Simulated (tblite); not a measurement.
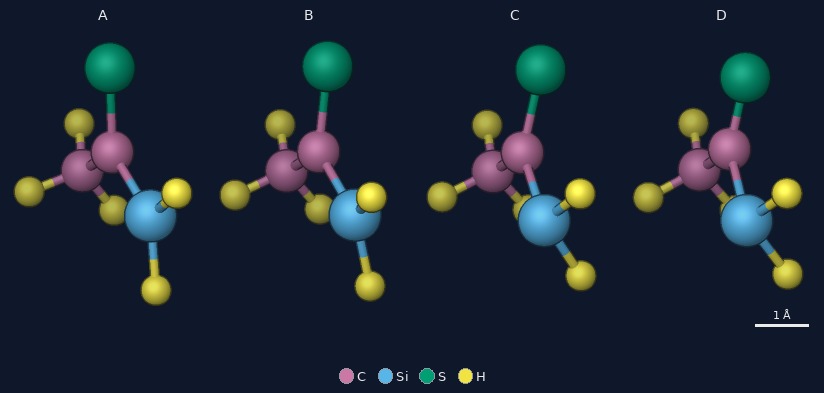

4 geometries from one relaxation of C2H5SSi (multiplicity 2), in shuffled order. Style: ball-and-stick. Shown from a free direction.

Level of theory: GFN2-xTB geometry optimisation, gas phase in tblite 0.8.0. 

**Put them in the order of the run, from the start to the converged end.**

D, C, B, A. They are steps 0, 5, 15, 58, at +37.5 kcal/mol, +6.08 kcal/mol, +0.74 kcal/mol relative to the last. The largest move after the best rigid fit is that of an H atom, 0.49 Å. By element the largest moves are H 0.49 Å, Si 0.44 Å, S 0.41 Å, C 0.07 Å. Among the contacts that change: C–S 1.434 → 1.684 Å, C–Si 1.865 → 1.811 Å, H–Si 1.487 → 1.456 Å, C–H 1.119 → 1.092 Å. Among the angles between lasting bonds that change: C–Si–H 104.6° → 121.9°, C–Si–H 110.5° → 119.8°, H–Si–H 111.3° → 118.3°. The energy falls by 37.5 kcal/mol in 58 geometry steps.

Run time: the GFN2-xTB geometry optimisation behind this (9 atoms in its input) took 0.24 s (wall time) on one thread of Arm Neoverse V1, with a peak memory of 0.18 GiB. The host was shared with other jobs.
